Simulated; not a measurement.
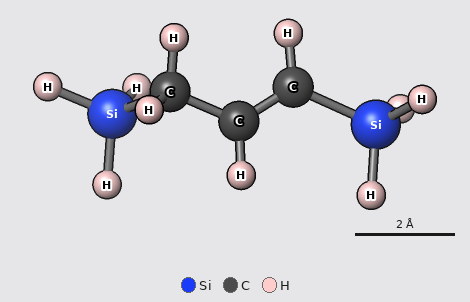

*The input geometry (ball-and-stick view, seen at a tilt).*

Bond lengths as drawn: C–C 1.33 to 1.53 Å, C–H 1.10 Å, C–Si 1.85 to 1.88 Å and H–Si 1.44 Å.

Molecular dynamics, with input and output: C3H10Si2 (part 1 of 5)

C3H10Si2, computed with UKS CAM-B3LYP-D4/STO-3G.

It belongs to a series of runs on one base structure; here: dynamics from the start.

Output:
```
Engine: dft, aarch64-unknown-linux-gnu
Functional definition: CAM-B3LYP
  parameter alpha = 0.19
  parameter beta = 0.46
  parameter omega = 0.33/bohr
  parameter ac = 0.81
  exchange = (1 - alpha - beta)*b88_x + beta*b88_x_sr(omega) + alpha*exact_x + beta*exact_x_lr(omega)
  correlation = (1 - ac)*vwn5_c + ac*lyp_c
602 factors; integrals over basis functions are off by at most 1.4e-5 eV
273 factors; integrals over basis functions are off by at most 4.7e-7 eV
mean field evaluation 1: about -18803.7116 eV, gradient 1.1e1 eV
mean field evaluation 2: about -18804.4679 eV, gradient 6.0e0 eV
mean field evaluation 4: about -18804.6714 eV, gradient 4.5e-1 eV
mean field evaluation 8: about -18804.5844 eV, gradient 1.9e-3 eV
mean field -18804.58444922 eV, -691.0557323035 hartree, gradient 2.7e-5 eV, S^2 0.000000; 0 other end points of the search recorded, 0 dependent functions left out
the calculation of the forces begins
reference -18804.58455967 eV, -691.0557363628 hartree; 28, 28 occupied and 15, 15 virtual orbitals, 602 factors
md step     0: t =     0.00 fs  T =   280.0 K  F+E_penalty+E_count = -18804.87183065 eV  E_kin = 0.542892 eV  (25 SCF iters)
these checks for a lower state are left out or cut short: starts, cluster_reference, orbital_swaps, neighbouring_geometries, increment
602 factors; integrals over basis functions are off by at most 1.4e-5 eV
273 factors; integrals over basis functions are off by at most 4.7e-7 eV
mean field evaluation 16: about -18804.5815 eV, gradient 2.9e-4 eV
mean field -18804.58147135 eV, -691.0556228692 hartree, gradient 2.2e-5 eV, S^2 0.000000; 0 other end points of the search recorded, 0 dependent functions left out
the calculation of the forces begins
reference -18804.58158177 eV, -691.0556269270 hartree; 28, 28 occupied and 15, 15 virtual orbitals, 602 factors
md step     1: t =     0.50 fs  T =   279.2 K  F+E_penalty+E_count = -18804.86894162 eV  E_kin = 0.541320 eV  (24 SCF iters)
[... from here on the SCF iterations and repeated set-up lines of each step are left out, up to the last step ...]
md step     2: t =     1.00 fs  T =   277.8 K  F+E_penalty+E_count = -18804.86027061 eV  E_kin = 0.538612 eV  (24 SCF iters)
md step     3: t =     1.50 fs  T =   268.0 K  F+E_penalty+E_count = -18804.84636453 eV  E_kin = 0.519667 eV  (24 SCF iters)
md step     4: t =     2.00 fs  T =   267.5 K  F+E_penalty+E_count = -18804.82774637 eV  E_kin = 0.518703 eV  (24 SCF iters)
md step     5: t =     2.50 fs  T =   251.1 K  F+E_penalty+E_count = -18804.80529393 eV  E_kin = 0.486901 eV  (24 SCF iters)
md step     6: t =     3.00 fs  T =   241.5 K  F+E_penalty+E_count = -18804.78110864 eV  E_kin = 0.468206 eV  (24 SCF iters)
md step     7: t =     3.50 fs  T =   228.8 K  F+E_penalty+E_count = -18804.75673569 eV  E_kin = 0.443587 eV  (23 SCF iters)
md step     8: t =     4.00 fs  T =   223.3 K  F+E_penalty+E_count = -18804.73311598 eV  E_kin = 0.433024 eV  (24 SCF iters)
md step     9: t =     4.50 fs  T =   221.0 K  F+E_penalty+E_count = -18804.71053942 eV  E_kin = 0.428559 eV  (24 SCF iters)
md step    10: t =     5.00 fs  T =   203.8 K  F+E_penalty+E_count = -18804.68956455 eV  E_kin = 0.395194 eV  (24 SCF iters)
md step    11: t =     5.50 fs  T =   187.7 K  F+E_penalty+E_count = -18804.67211587 eV  E_kin = 0.363909 eV  (24 SCF iters)
md step    12: t =     6.00 fs  T =   172.4 K  F+E_penalty+E_count = -18804.65917995 eV  E_kin = 0.334343 eV  (24 SCF iters)
md step    13: t =     6.50 fs  T =   175.1 K  F+E_penalty+E_count = -18804.64917067 eV  E_kin = 0.339454 eV  (24 SCF iters)
md step    14: t =     7.00 fs  T =   170.9 K  F+E_penalty+E_count = -18804.64140438 eV  E_kin = 0.331326 eV  (24 SCF iters)
md step    15: t =     7.50 fs  T =   171.8 K  F+E_penalty+E_count = -18804.63675384 eV  E_kin = 0.333044 eV  (24 SCF iters)
md step    16: t =     8.00 fs  T =   177.9 K  F+E_penalty+E_count = -18804.63405551 eV  E_kin = 0.344954 eV  (24 SCF iters)
md step    17: t =     8.50 fs  T =   184.2 K  F+E_penalty+E_count = -18804.63170664 eV  E_kin = 0.357131 eV  (23 SCF iters)
md step    18: t =     9.00 fs  T =   186.0 K  F+E_penalty+E_count = -18804.62966619 eV  E_kin = 0.360718 eV  (23 SCF iters)
md step    19: t =     9.50 fs  T =   188.6 K  F+E_penalty+E_count = -18804.62759519 eV  E_kin = 0.365744 eV  (23 SCF iters)
md step    20: t =    10.00 fs  T =   185.2 K  F+E_penalty+E_count = -18804.62551547 eV  E_kin = 0.359061 eV  (26 SCF iters)
md step    21: t =    10.50 fs  T =   194.6 K  F+E_penalty+E_count = -18804.62351456 eV  E_kin = 0.377249 eV  (23 SCF iters)
md step    22: t =    11.00 fs  T =   198.6 K  F+E_penalty+E_count = -18804.62115770 eV  E_kin = 0.385143 eV  (24 SCF iters)
md step    23: t =    11.50 fs  T =   202.5 K  F+E_penalty+E_count = -18804.61916343 eV  E_kin = 0.392548 eV  (24 SCF iters)
md step    24: t =    12.00 fs  T =   207.3 K  F+E_penalty+E_count = -18804.61767755 eV  E_kin = 0.401848 eV  (24 SCF iters)
md step    25: t =    12.50 fs  T =   202.4 K  F+E_penalty+E_count = -18804.61641554 eV  E_kin = 0.392514 eV  (24 SCF iters)
md step    26: t =    13.00 fs  T =   191.6 K  F+E_penalty+E_count = -18804.61552657 eV  E_kin = 0.371432 eV  (24 SCF iters)
md step    27: t =    13.50 fs  T =   181.5 K  F+E_penalty+E_count = -18804.61507061 eV  E_kin = 0.351940 eV  (24 SCF iters)
md step    28: t =    14.00 fs  T =   178.2 K  F+E_penalty+E_count = -18804.61515339 eV  E_kin = 0.345474 eV  (24 SCF iters)
md step    29: t =    14.50 fs  T =   167.8 K  F+E_penalty+E_count = -18804.61557671 eV  E_kin = 0.325325 eV  (24 SCF iters)
md step    30: t =    15.00 fs  T =   176.1 K  F+E_penalty+E_count = -18804.61550853 eV  E_kin = 0.341405 eV  (24 SCF iters)
md step    31: t =    15.50 fs  T =   173.6 K  F+E_penalty+E_count = -18804.61471588 eV  E_kin = 0.336499 eV  (24 SCF iters)
md step    32: t =    16.00 fs  T =   178.0 K  F+E_penalty+E_count = -18804.61399435 eV  E_kin = 0.345182 eV  (24 SCF iters)
md step    33: t =    16.50 fs  T =   186.3 K  F+E_penalty+E_count = -18804.61284883 eV  E_kin = 0.361182 eV  (24 SCF iters)
md step    34: t =    17.00 fs  T =   191.4 K  F+E_penalty+E_count = -18804.61133205 eV  E_kin = 0.371154 eV  (24 SCF iters)
md step    35: t =    17.50 fs  T =   198.4 K  F+E_penalty+E_count = -18804.60898493 eV  E_kin = 0.384727 eV  (24 SCF iters)
md step    36: t =    18.00 fs  T =   211.4 K  F+E_penalty+E_count = -18804.60464511 eV  E_kin = 0.409888 eV  (24 SCF iters)
md step    37: t =    18.50 fs  T =   206.1 K  F+E_penalty+E_count = -18804.59778699 eV  E_kin = 0.399670 eV  (24 SCF iters)
md step    38: t =    19.00 fs  T =   195.7 K  F+E_penalty+E_count = -18804.58895479 eV  E_kin = 0.379483 eV  (24 SCF iters)
md step    39: t =    19.50 fs  T =   191.2 K  F+E_penalty+E_count = -18804.57898078 eV  E_kin = 0.370808 eV  (24 SCF iters)
md step    40: t =    20.00 fs  T =   187.0 K  F+E_penalty+E_count = -18804.56914446 eV  E_kin = 0.362568 eV  (24 SCF iters)
md step    41: t =    20.50 fs  T =   184.9 K  F+E_penalty+E_count = -18804.56082412 eV  E_kin = 0.358498 eV  (24 SCF iters)
md step    42: t =    21.00 fs  T =   175.9 K  F+E_penalty+E_count = -18804.55367129 eV  E_kin = 0.341071 eV  (26 SCF iters)
md step    43: t =    21.50 fs  T =   174.7 K  F+E_penalty+E_count = -18804.54728184 eV  E_kin = 0.338672 eV  (24 SCF iters)
md step    44: t =    22.00 fs  T =   181.4 K  F+E_penalty+E_count = -18804.54287802 eV  E_kin = 0.351636 eV  (24 SCF iters)
md step    45: t =    22.50 fs  T =   184.9 K  F+E_penalty+E_count = -18804.54106108 eV  E_kin = 0.358437 eV  (24 SCF iters)
md step    46: t =    23.00 fs  T =   177.4 K  F+E_penalty+E_count = -18804.54043898 eV  E_kin = 0.343935 eV  (24 SCF iters)
md step    47: t =    23.50 fs  T =   172.5 K  F+E_penalty+E_count = -18804.54013720 eV  E_kin = 0.334459 eV  (24 SCF iters)
md step    48: t =    24.00 fs  T =   172.1 K  F+E_penalty+E_count = -18804.53990535 eV  E_kin = 0.333675 eV  (23 SCF iters)
md step    49: t =    24.50 fs  T =   169.7 K  F+E_penalty+E_count = -18804.53921262 eV  E_kin = 0.329030 eV  (23 SCF iters)
md step    50: t =    25.00 fs  T =   177.8 K  F+E_penalty+E_count = -18804.53769999 eV  E_kin = 0.344755 eV  (24 SCF iters)
md step    51: t =    25.50 fs  T =   179.9 K  F+E_penalty+E_count = -18804.53494803 eV  E_kin = 0.348844 eV  (24 SCF iters)
md step    52: t =    26.00 fs  T =   182.0 K  F+E_penalty+E_count = -18804.53082565 eV  E_kin = 0.352924 eV  (23 SCF iters)
md step    53: t =    26.50 fs  T =   179.4 K  F+E_penalty+E_count = -18804.52469133 eV  E_kin = 0.347879 eV  (23 SCF iters)
md step    54: t =    27.00 fs  T =   184.3 K  F+E_penalty+E_count = -18804.51654362 eV  E_kin = 0.357347 eV  (24 SCF iters)
md step    55: t =    27.50 fs  T =   193.0 K  F+E_penalty+E_count = -18804.50766986 eV  E_kin = 0.374142 eV  (24 SCF iters)
md step    56: t =    28.00 fs  T =   183.8 K  F+E_penalty+E_count = -18804.49771630 eV  E_kin = 0.356429 eV  (24 SCF iters)
md step    57: t =    28.50 fs  T =   182.6 K  F+E_penalty+E_count = -18804.48757022 eV  E_kin = 0.354095 eV  (24 SCF iters)
md step    58: t =    29.00 fs  T =   180.6 K  F+E_penalty+E_count = -18804.47924652 eV  E_kin = 0.350076 eV  (24 SCF iters)
md step    59: t =    29.50 fs  T =   182.0 K  F+E_penalty+E_count = -18804.47237810 eV  E_kin = 0.352786 eV  (24 SCF iters)
md step    60: t =    30.00 fs  T =   170.8 K  F+E_penalty+E_count = -18804.46734307 eV  E_kin = 0.331076 eV  (24 SCF iters)
md step    61: t =    30.50 fs  T =   173.3 K  F+E_penalty+E_count = -18804.46603169 eV  E_kin = 0.336066 eV  (24 SCF iters)
md step    62: t =    31.00 fs  T =   172.5 K  F+E_penalty+E_count = -18804.47016358 eV  E_kin = 0.334487 eV  (23 SCF iters)
md step    63: t =    31.50 fs  T =   175.2 K  F+E_penalty+E_count = -18804.47796410 eV  E_kin = 0.339659 eV  (23 SCF iters)
md step    64: t =    32.00 fs  T =   186.2 K  F+E_penalty+E_count = -18804.48886843 eV  E_kin = 0.360946 eV  (26 SCF iters)
md step    65: t =    32.50 fs  T =   191.0 K  F+E_penalty+E_count = -18804.50400172 eV  E_kin = 0.370370 eV  (24 SCF iters)
md step    66: t =    33.00 fs  T =   199.0 K  F+E_penalty+E_count = -18804.52119466 eV  E_kin = 0.385809 eV  (24 SCF iters)
md step    67: t =    33.50 fs  T =   220.1 K  F+E_penalty+E_count = -18804.53959155 eV  E_kin = 0.426795 eV  (24 SCF iters)
md step    68: t =    34.00 fs  T =   228.4 K  F+E_penalty+E_count = -18804.55841544 eV  E_kin = 0.442797 eV  (24 SCF iters)
md step    69: t =    34.50 fs  T =   238.3 K  F+E_penalty+E_count = -18804.57563360 eV  E_kin = 0.462126 eV  (23 SCF iters)
md step    70: t =    35.00 fs  T =   252.5 K  F+E_penalty+E_count = -18804.59007093 eV  E_kin = 0.489650 eV  (24 SCF iters)
md step    71: t =    35.50 fs  T =   261.3 K  F+E_penalty+E_count = -18804.60078988 eV  E_kin = 0.506682 eV  (24 SCF iters)
md step    72: t =    36.00 fs  T =   267.4 K  F+E_penalty+E_count = -18804.60731376 eV  E_kin = 0.518476 eV  (24 SCF iters)
md step    73: t =    36.50 fs  T =   270.3 K  F+E_penalty+E_count = -18804.60981983 eV  E_kin = 0.524156 eV  (24 SCF iters)
md step    74: t =    37.00 fs  T =   274.9 K  F+E_penalty+E_count = -18804.60845428 eV  E_kin = 0.533075 eV  (24 SCF iters)
md step    75: t =    37.50 fs  T =   267.4 K  F+E_penalty+E_count = -18804.60251359 eV  E_kin = 0.518462 eV  (24 SCF iters)
md step    76: t =    38.00 fs  T =   266.7 K  F+E_penalty+E_count = -18804.59284582 eV  E_kin = 0.517164 eV  (24 SCF iters)
md step    77: t =    38.50 fs  T =   272.0 K  F+E_penalty+E_count = -18804.58095976 eV  E_kin = 0.527344 eV  (24 SCF iters)
md step    78: t =    39.00 fs  T =   256.5 K  F+E_penalty+E_count = -18804.56776738 eV  E_kin = 0.497295 eV  (23 SCF iters)
md step    79: t =    39.50 fs  T =   241.0 K  F+E_penalty+E_count = -18804.55335967 eV  E_kin = 0.467344 eV  (24 SCF iters)
md step    80: t =    40.00 fs  T =   227.6 K  F+E_penalty+E_count = -18804.53844402 eV  E_kin = 0.441342 eV  (24 SCF iters)
md step    81: t =    40.50 fs  T =   230.7 K  F+E_penalty+E_count = -18804.52477627 eV  E_kin = 0.447280 eV  (23 SCF iters)
md step    82: t =    41.00 fs  T =   221.6 K  F+E_penalty+E_count = -18804.51245491 eV  E_kin = 0.429684 eV  (24 SCF iters)
md step    83: t =    41.50 fs  T =   220.6 K  F+E_penalty+E_count = -18804.50004327 eV  E_kin = 0.427696 eV  (24 SCF iters)
md step    84: t =    42.00 fs  T =   204.0 K  F+E_penalty+E_count = -18804.48780366 eV  E_kin = 0.395475 eV  (24 SCF iters)
md step    85: t =    42.50 fs  T =   195.9 K  F+E_penalty+E_count = -18804.47714697 eV  E_kin = 0.379761 eV  (24 SCF iters)
md step    86: t =    43.00 fs  T =   186.5 K  F+E_penalty+E_count = -18804.46737307 eV  E_kin = 0.361532 eV  (27 SCF iters)
md step    87: t =    43.50 fs  T =   171.4 K  F+E_penalty+E_count = -18804.45819147 eV  E_kin = 0.332319 eV  (24 SCF iters)
md step    88: t =    44.00 fs  T =   160.0 K  F+E_penalty+E_count = -18804.45082415 eV  E_kin = 0.310305 eV  (24 SCF iters)
md step    89: t =    44.50 fs  T =   161.5 K  F+E_penalty+E_count = -18804.44544375 eV  E_kin = 0.313137 eV  (23 SCF iters)
md step    90: t =    45.00 fs  T =   152.8 K  F+E_penalty+E_count = -18804.44073031 eV  E_kin = 0.296334 eV  (24 SCF iters)
md step    91: t =    45.50 fs  T =   147.7 K  F+E_penalty+E_count = -18804.43660186 eV  E_kin = 0.286306 eV  (24 SCF iters)
md step    92: t =    46.00 fs  T =   150.3 K  F+E_penalty+E_count = -18804.43396497 eV  E_kin = 0.291362 eV  (24 SCF iters)
md step    93: t =    46.50 fs  T =   151.0 K  F+E_penalty+E_count = -18804.43323556 eV  E_kin = 0.292702 eV  (24 SCF iters)
md step    94: t =    47.00 fs  T =   154.8 K  F+E_penalty+E_count = -18804.43486379 eV  E_kin = 0.300152 eV  (24 SCF iters)
md step    95: t =    47.50 fs  T =   146.6 K  F+E_penalty+E_count = -18804.43847260 eV  E_kin = 0.284170 eV  (24 SCF iters)
md step    96: t =    48.00 fs  T =   147.3 K  F+E_penalty+E_count = -18804.44323601 eV  E_kin = 0.285553 eV  (24 SCF iters)
md step    97: t =    48.50 fs  T =   155.5 K  F+E_penalty+E_count = -18804.44885089 eV  E_kin = 0.301524 eV  (24 SCF iters)
md step    98: t =    49.00 fs  T =   166.5 K  F+E_penalty+E_count = -18804.45555884 eV  E_kin = 0.322883 eV  (24 SCF iters)
md step    99: t =    49.50 fs  T =   173.6 K  F+E_penalty+E_count = -18804.46296418 eV  E_kin = 0.336535 eV  (24 SCF iters)
md step   100: t =    50.00 fs  T =   182.7 K  F+E_penalty+E_count = -18804.46996301 eV  E_kin = 0.354277 eV  (24 SCF iters)
md step   101: t =    50.50 fs  T =   195.8 K  F+E_penalty+E_count = -18804.47622925 eV  E_kin = 0.379680 eV  (24 SCF iters)
md step   102: t =    51.00 fs  T =   204.9 K  F+E_penalty+E_count = -18804.48119098 eV  E_kin = 0.397364 eV  (24 SCF iters)
md step   103: t =    51.50 fs  T =   199.2 K  F+E_penalty+E_count = -18804.48500857 eV  E_kin = 0.386136 eV  (24 SCF iters)
md step   104: t =    52.00 fs  T =   208.1 K  F+E_penalty+E_count = -18804.48833955 eV  E_kin = 0.403413 eV  (24 SCF iters)
md step   105: t =    52.50 fs  T =   209.6 K  F+E_penalty+E_count = -18804.49103816 eV  E_kin = 0.406339 eV  (24 SCF iters)
md step   106: t =    53.00 fs  T =   207.8 K  F+E_penalty+E_count = -18804.49373818 eV  E_kin = 0.402936 eV  (24 SCF iters)
md step   107: t =    53.50 fs  T =   213.8 K  F+E_penalty+E_count = -18804.49658688 eV  E_kin = 0.414496 eV  (24 SCF iters)
md step   108: t =    54.00 fs  T =   235.1 K  F+E_penalty+E_count = -18804.49934354 eV  E_kin = 0.455844 eV  (24 SCF iters)
md step   109: t =    54.50 fs  T =   237.1 K  F+E_penalty+E_count = -18804.50134477 eV  E_kin = 0.459769 eV  (26 SCF iters)
md step   110: t =    55.00 fs  T =   225.7 K  F+E_penalty+E_count = -18804.50143412 eV  E_kin = 0.437603 eV  (24 SCF iters)
md step   111: t =    55.50 fs  T =   226.0 K  F+E_penalty+E_count = -18804.50006646 eV  E_kin = 0.438239 eV  (24 SCF iters)
md step   112: t =    56.00 fs  T =   228.1 K  F+E_penalty+E_count = -18804.49841299 eV  E_kin = 0.442256 eV  (24 SCF iters)
md step   113: t =    56.50 fs  T =   228.8 K  F+E_penalty+E_count = -18804.49580070 eV  E_kin = 0.443717 eV  (24 SCF iters)
md step   114: t =    57.00 fs  T =   223.8 K  F+E_penalty+E_count = -18804.49201193 eV  E_kin = 0.433890 eV  (24 SCF iters)
md step   115: t =    57.50 fs  T =   218.4 K  F+E_penalty+E_count = -18804.48739535 eV  E_kin = 0.423456 eV  (24 SCF iters)
md step   116: t =    58.00 fs  T =   203.6 K  F+E_penalty+E_count = -18804.48188605 eV  E_kin = 0.394759 eV  (24 SCF iters)
md step   117: t =    58.50 fs  T =   213.0 K  F+E_penalty+E_count = -18804.47625155 eV  E_kin = 0.413042 eV  (24 SCF iters)
md step   118: t =    59.00 fs  T =   207.8 K  F+E_penalty+E_count = -18804.47151053 eV  E_kin = 0.402906 eV  (24 SCF iters)
md step   119: t =    59.50 fs  T =   212.2 K  F+E_penalty+E_count = -18804.46817337 eV  E_kin = 0.411506 eV  (24 SCF iters)
md step   120: t =    60.00 fs  T =   208.0 K  F+E_penalty+E_count = -18804.46643268 eV  E_kin = 0.403216 eV  (24 SCF iters)
md step   121: t =    60.50 fs  T =   220.4 K  F+E_penalty+E_count = -18804.46625033 eV  E_kin = 0.427261 eV  (24 SCF iters)
md step   122: t =    61.00 fs  T =   214.5 K  F+E_penalty+E_count = -18804.46665860 eV  E_kin = 0.415897 eV  (24 SCF iters)
md step   123: t =    61.50 fs  T =   207.3 K  F+E_penalty+E_count = -18804.46693870 eV  E_kin = 0.401847 eV  (24 SCF iters)
md step   124: t =    62.00 fs  T =   207.9 K  F+E_penalty+E_count = -18804.46725088 eV  E_kin = 0.403105 eV  (23 SCF iters)
md step   125: t =    62.50 fs  T =   207.3 K  F+E_penalty+E_count = -18804.46787494 eV  E_kin = 0.401869 eV  (23 SCF iters)
md step   126: t =    63.00 fs  T =   202.4 K  F+E_penalty+E_count = -18804.46846291 eV  E_kin = 0.392412 eV  (24 SCF iters)
md step   127: t =    63.50 fs  T =   198.3 K  F+E_penalty+E_count = -18804.46912135 eV  E_kin = 0.384392 eV  (24 SCF iters)
md step   128: t =    64.00 fs  T =   200.5 K  F+E_penalty+E_count = -18804.47133194 eV  E_kin = 0.388699 eV  (23 SCF iters)
md step   129: t =    64.50 fs  T =   210.9 K  F+E_penalty+E_count = -18804.47489978 eV  E_kin = 0.408850 eV  (23 SCF iters)
md step   130: t =    65.00 fs  T =   207.0 K  F+E_penalty+E_count = -18804.47989297 eV  E_kin = 0.401284 eV  (23 SCF iters)
md step   131: t =    65.50 fs  T =   207.3 K  F+E_penalty+E_count = -18804.48624133 eV  E_kin = 0.402005 eV  (26 SCF iters)
md step   132: t =    66.00 fs  T =   181.2 K  F+E_penalty+E_count = -18804.49335972 eV  E_kin = 0.351400 eV  (24 SCF iters)
md step   133: t =    66.50 fs  T =   196.5 K  F+E_penalty+E_count = -18804.50217692 eV  E_kin = 0.381085 eV  (23 SCF iters)
md step   134: t =    67.00 fs  T =   211.9 K  F+E_penalty+E_count = -18804.51264855 eV  E_kin = 0.410947 eV  (23 SCF iters)
md step   135: t =    67.50 fs  T =   217.2 K  F+E_penalty+E_count = -18804.52441558 eV  E_kin = 0.421162 eV  (24 SCF iters)
md step   136: t =    68.00 fs  T =   229.1 K  F+E_penalty+E_count = -18804.53722655 eV  E_kin = 0.444113 eV  (24 SCF iters)
md step   137: t =    68.50 fs  T =   238.9 K  F+E_penalty+E_count = -18804.55044050 eV  E_kin = 0.463251 eV  (23 SCF iters)
md step   138: t =    69.00 fs  T =   247.6 K  F+E_penalty+E_count = -18804.56383691 eV  E_kin = 0.480057 eV  (23 SCF iters)
md step   139: t =    69.50 fs  T =   243.9 K  F+E_penalty+E_count = -18804.57710554 eV  E_kin = 0.472885 eV  (24 SCF iters)
md step   140: t =    70.00 fs  T =   241.3 K  F+E_penalty+E_count = -18804.58917733 eV  E_kin = 0.467761 eV  (24 SCF iters)
md step   141: t =    70.50 fs  T =   246.1 K  F+E_penalty+E_count = -18804.59989230 eV  E_kin = 0.477175 eV  (24 SCF iters)
md step   142: t =    71.00 fs  T =   248.1 K  F+E_penalty+E_count = -18804.60858916 eV  E_kin = 0.480970 eV  (24 SCF iters)
md step   143: t =    71.50 fs  T =   242.9 K  F+E_penalty+E_count = -18804.61512048 eV  E_kin = 0.471052 eV  (24 SCF iters)
md step   144: t =    72.00 fs  T =   239.6 K  F+E_penalty+E_count = -18804.62005269 eV  E_kin = 0.464592 eV  (24 SCF iters)
md step   145: t =    72.50 fs  T =   246.3 K  F+E_penalty+E_count = -18804.62392266 eV  E_kin = 0.477496 eV  (24 SCF iters)
md step   146: t =    73.00 fs  T =   252.9 K  F+E_penalty+E_count = -18804.62718011 eV  E_kin = 0.490297 eV  (24 SCF iters)
md step   147: t =    73.50 fs  T =   256.6 K  F+E_penalty+E_count = -18804.62844321 eV  E_kin = 0.497608 eV  (24 SCF iters)
md step   148: t =    74.00 fs  T =   257.4 K  F+E_penalty+E_count = -18804.62735267 eV  E_kin = 0.498982 eV  (24 SCF iters)
md step   149: t =    74.50 fs  T =   277.9 K  F+E_penalty+E_count = -18804.62391518 eV  E_kin = 0.538786 eV  (24 SCF iters)
md step   150: t =    75.00 fs  T =   276.0 K  F+E_penalty+E_count = -18804.61852580 eV  E_kin = 0.535100 eV  (24 SCF iters)
md step   151: t =    75.50 fs  T =   269.4 K  F+E_penalty+E_count = -18804.61201777 eV  E_kin = 0.522328 eV  (24 SCF iters)
md step   152: t =    76.00 fs  T =   278.4 K  F+E_penalty+E_count = -18804.60318933 eV  E_kin = 0.539805 eV  (24 SCF iters)
md step   153: t =    76.50 fs  T =   272.3 K  F+E_penalty+E_count = -18804.59261486 eV  E_kin = 0.528044 eV  (26 SCF iters)
md step   154: t =    77.00 fs  T =   261.6 K  F+E_penalty+E_count = -18804.58213708 eV  E_kin = 0.507235 eV  (23 SCF iters)
md step   155: t =    77.50 fs  T =   258.5 K  F+E_penalty+E_count = -18804.57209934 eV  E_kin = 0.501293 eV  (24 SCF iters)
md step   156: t =    78.00 fs  T =   249.4 K  F+E_penalty+E_count = -18804.56255206 eV  E_kin = 0.483495 eV  (24 SCF iters)
md step   157: t =    78.50 fs  T =   244.6 K  F+E_penalty+E_count = -18804.55409560 eV  E_kin = 0.474215 eV  (24 SCF iters)
md step   158: t =    79.00 fs  T =   247.1 K  F+E_penalty+E_count = -18804.54757322 eV  E_kin = 0.479195 eV  (23 SCF iters)
md step   159: t =    79.50 fs  T =   252.8 K  F+E_penalty+E_count = -18804.54325158 eV  E_kin = 0.490198 eV  (24 SCF iters)
```

Cost: the CAM-B3LYP-D4/STO-3G dynamics run behind this (15 atoms in its input) took 26 min (wall time) on 2 threads of Arm Neoverse N1, with a peak memory of 0.18 GiB. Command: `dft run input.yaml --threads 2 --pin off --max-ram 3072MiB --backend cpu --events-out ev --progress --plain --runs-dir out`. The host was shared with other jobs. The program was a development build.
